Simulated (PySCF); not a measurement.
## Single-point calculation of TaOF₃

- system: TaOF₃ (Ta(O)(F)3)
- method: RKS r2SCAN, Ta def2-SVP with ECP60, O def2-SVP, F def2-SVP; non-relativistic Hamiltonian with a scalar-relativistic core potential; density fitting (PySCF 2.14.0)

The run did not end well.

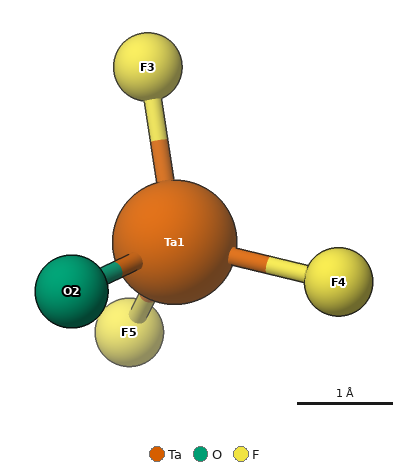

Fig. 1: The structure as given in the input (ball-and-stick view, seen at a tilt; atoms are numbered from 1 in the order of the input). Sticks mark near contacts. Bond lengths as drawn: F–Ta 1.88 Å and O–Ta 1.72 Å.

### Outcome

```tsv
quantity	value
outcome	not converged
hardware	2 threads of Arm Neoverse V2, 24 GiB of memory available, shared host
wall time	1.3 s (CPU time 2.5 s)
peak memory	1.8 GiB
```

Some settings of this run were drawn to be unusual or wrong. The run did not converge. Its last values are not results. The SCF reached its limit of 8 cycles.

### The input
```python
mol = gto.M(atom='''
Ta    -0.08448    -0.00000    -0.03438
O      1.31447    -0.00000    -1.03208
F      0.02461     1.55414     1.01223
F     -1.55938    -0.00000    -1.19681
F      0.02461    -1.55414     1.01223''',
    basis={'Ta': 'def2-SVP', 'O': 'def2-SVP', 'F': 'def2-SVP'},
    ecp={'Ta': 'def2-SVP'},
    charge=0, spin=0)
mf = dft.RKS(mol, xc='R2SCAN')
mf.grids.atom_grid = (50, 194)  # f atoms: at least (60, 302), unpruned
mf = mf.density_fit()  # Ta def2-universal-JKFIT, O def2-universal-JKFIT, F def2-universal-JKFIT
mf.conv_tol = 1e-08; mf.max_cycle = 8
mf.kernel(dm0)
```

The script is an equivalent of the set-up of the self-consistent field. The run itself was carried out by a driver, which started from the orbitals of the step before it where there was one and computed the further properties.

Launched with:
```bash
OMP_NUM_THREADS=2 python <driver script>
```

### Output
```
init E= -437.171895925043
  HOMO = -0.357836550538283  LUMO = -0.0535254728611292  gap/eV = 8.28073
cycle= 1 E= -431.529946172507  delta_E= 5.64  |g|= 0.709  |ddm|= 2.95
  HOMO = -0.239861099263773  LUMO = -0.149784705805499  gap/eV = 2.45110
cycle= 2 E= -428.781383177765  delta_E= 2.75  |g|= 3.52  |ddm|=  2.8
  HOMO = -0.34119609875905  LUMO = -0.0941271557266944  gap/eV = 6.72309
cycle= 3 E= -431.615637566232  delta_E= -2.83  |g|= 0.34  |ddm|=  2.4
  HOMO = -0.329515672539565  LUMO = -0.0978669488574478  gap/eV = 6.30348
cycle= 4 E= -431.623747243694  delta_E= -0.00811  |g|= 0.243  |ddm|= 0.355
  HOMO = -0.324182536805727  LUMO = -0.0853716793763816  gap/eV = 6.49837
cycle= 5 E= -431.634691934897  delta_E= -0.0109  |g|= 0.0419  |ddm|= 0.177
  HOMO = -0.329206898993825  LUMO = -0.0890390769967057  gap/eV = 6.53530
cycle= 6 E= -431.635049449434  delta_E= -0.000358  |g|= 0.0117  |ddm|= 0.0304
  HOMO = -0.329478899496425  LUMO = -0.0882464557184168  gap/eV = 6.56427
cycle= 7 E= -431.635081878747  delta_E= -3.24e-05  |g|= 0.00178  |ddm|= 0.00978
  HOMO = -0.329658730757962  LUMO = -0.0883177111995594  gap/eV = 6.56722
cycle= 8 E= -431.635082258335  delta_E= -3.8e-07  |g|= 0.000972  |ddm|= 0.00142
```

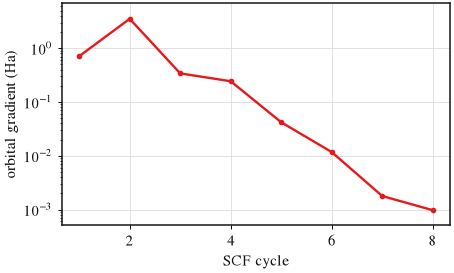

Fig. 2: Convergence of the self-consistent field: orbital gradient against the SCF cycle. The residual is still falling at the last step (down to 10⁻³), so the run was stopped before it got there.

```
SCF not converged.
```
